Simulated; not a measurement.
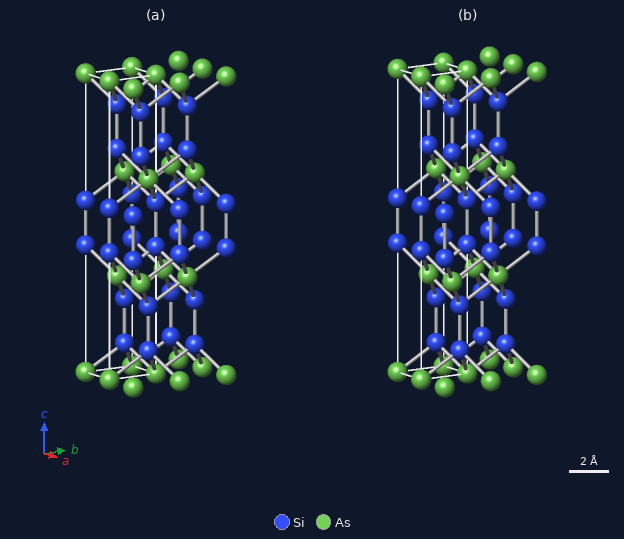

The structure of a crystal of Si2As (a generated structure, set up in R-3m) before (left) and after (right) a relaxation, at one scale.

A ball-and-stick model of the conventional cell (3 times the calculation's cell), repeated 2 × 2 × 1 with one cell outlined, seen slightly off an axis. Lengths and directions refer to the drawn axes.

Computed with DFT PBE, scalar-relativistic, plane waves, PAW; settings changed.

Input file:
```yaml
crystal:
  lattice:
    - [1.8491033944, 1.0675803425, 5.1809625046]
    - [-1.8491033944, 1.0675803425, 5.1809625046]
    - [0.0, -2.1351606851, 5.1809625046]
  atoms:
    - { symbol: Si, position: [0.425530809, 0.425530809, 0.425530809] }
    - { symbol: Si, position: [0.574469191, 0.574469191, 0.574469191] }
    - { symbol: As, position: [0.0, 0.0, 0.0] }
basis:
  ecutwfc: 420
kpoints:
  mp_grid: { grid: [12, 12, 12] }
hamiltonian:
  xc: pbe
scf:
  occupations: { method: cold, width: 0.01 }
  mixing: { algorithm: msr1, beta: 0.5 }
output:
  forces: true
  eigenvalues: true
  stress: true
relax:
  adjacent_minimum: "off"
  f_tol: 0.01
  max_steps: 80
  cell: { stress_tol: 0.05 }
```

Command:
```bash
dft run input.yaml --threads 1 --pin off --max-ram 2560MiB --backend cpu --events-out ev --progress --plain --runs-dir out
```

**Summarise the run.**

Over 3 accepted moves (4 points after the start) the energy falls by 2.0 meV per atom. Largest force component: 0.048 eV/Å at the start, 0.00033 eV/Å at the end. Pressure: 0.19 GPa at the start and −0.02 GPa at the end. At 1 point the geometry stayed and the basis and grid were re-selected for the new cell (energy shift of less than 0.05 meV per atom at most each time). The largest moves relative to the cell, 0.007 Å, are those of Si1 and Si2. Si1 goes along +c. As stays in place. The volume changes by −0.5 %, with a = b 3.698 → 3.662 Å (−1.0 %), c 15.543 → 15.774 Å (+1.5 %). Near-neighbour distances that change, for instance: Si1–Si2 2.315 → 2.336 Å. The space group stays R-3m (No. 166).

The run behind this (3 atoms in its input) took 49 s (wall time) on one thread of Arm Neoverse V2, with a peak memory of 0.45 GiB. The host was shared, and the program was a development build.
